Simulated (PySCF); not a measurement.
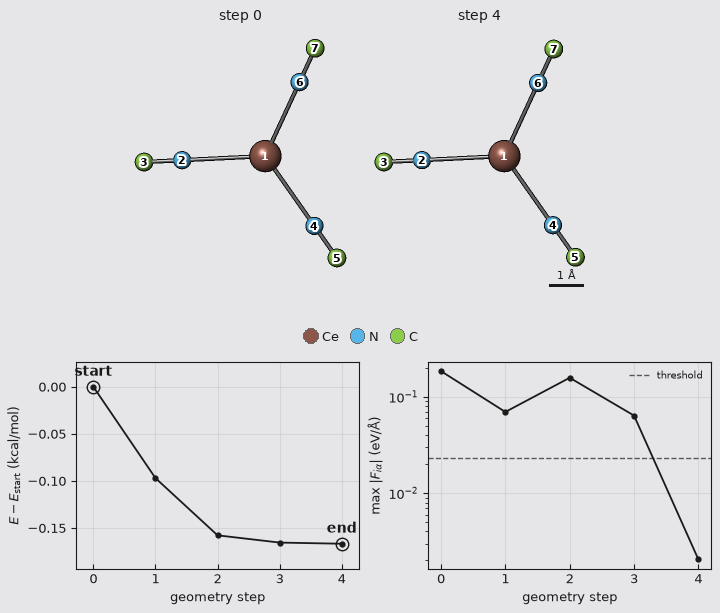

First and last geometry of a relaxation of CeC3N3 (charge −1), with the history of the run. A ball-and-stick model, seen at a tilt.

The calculation used PySCF, RKS PBE0, Ce lcecp-0-SVP with ECP48, N def2-SVP, C def2-SVP; non-relativistic Hamiltonian with scalar-relativistic core potentials; density fitting.

The input:
```
mol = gto.M(atom='''
Ce    -0.00000     0.00000    -0.00000
N      2.57381    -0.00001    -0.00000
C      3.75381    -0.00002    -0.00000
N     -1.28690     2.22899    -0.00000
C     -1.87689     3.25090    -0.00000
N     -1.28692    -2.22898     0.00000
C     -1.87692    -3.25088     0.00000''',
    basis={'Ce': 'lcecp-0-SVP', 'N': 'def2-SVP', 'C': 'def2-SVP'},
    ecp={'Ce': 'lcecp-0-SVP'},
    charge=-1, spin=0)
mf = dft.RKS(mol, xc='PBE0')
mf.grids.atom_grid = (50, 194)  # f atoms: at least (60, 302), unpruned
mf = mf.density_fit()  # Ce AutoAux, N def2-universal-JKFIT, C def2-universal-JKFIT
mf.conv_tol = 1e-08; mf.max_cycle = 55
mf.kernel(dm0)
# quasi-Newton relaxation in Cartesian coordinates to a largest gradient under 0.00045 Eh/bohr, steps kept in the point group
```

Run as
```bash
OMP_NUM_THREADS=2 python run.py
```

### Did the run converge, and what did it change?

It converged. The largest moves after the best rigid fit, 0.026 Å, are those of N2, C3, N4, C5, N6 and C7. Largest moves by element: N 0.026 Å, C 0.026 Å. Ce stays in place. Near-neighbour distances that change, for instance: Ce1–N2 2.574 → 2.548 Å. Over 4 geometry steps the energy falls by 0.17 kcal/mol. Largest force component: 0.19 eV/Å at the start, 0.0021 eV/Å at the end. The run took 21 s on 2 threads of Arm Neoverse V2, on a shared host, peak memory 0.93 GiB.

Limits of the set-up: the basis has no diffuse functions, which an anion needs.
